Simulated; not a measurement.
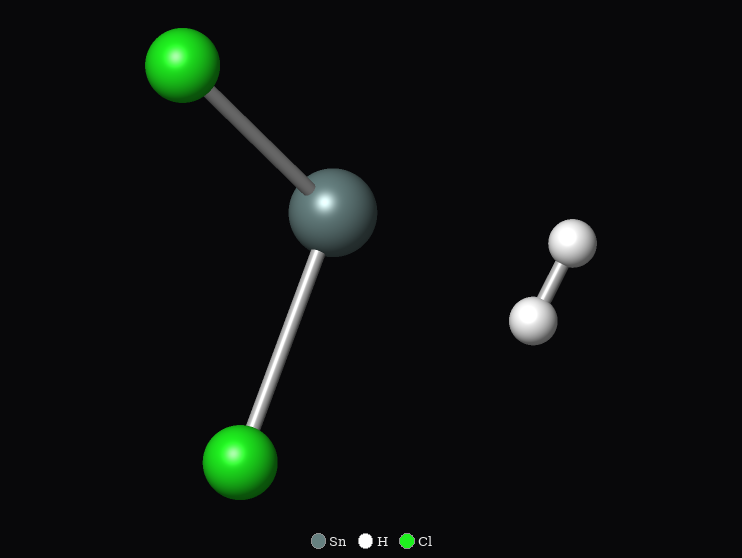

Harmonic vibrations computed with RKS PBE0-D4/def2-TZVP, core potentials on Sn at a stationary point of the same level.

### Is this a minimum or a saddle point?

A minimum: no imaginary frequency, and the lowest mode lies at 67 cm⁻¹.

### How many vibrational modes are there, and where do they lie?

9 modes: 67, 86, 107, 122, 149, 338, 356, 363, 4362 cm⁻¹.

The PBE0-D4/def2-TZVP vibrational analysis behind this (5 atoms in its input) took 58 s of wall time on 2 threads (processor not recorded). The program was a development build.
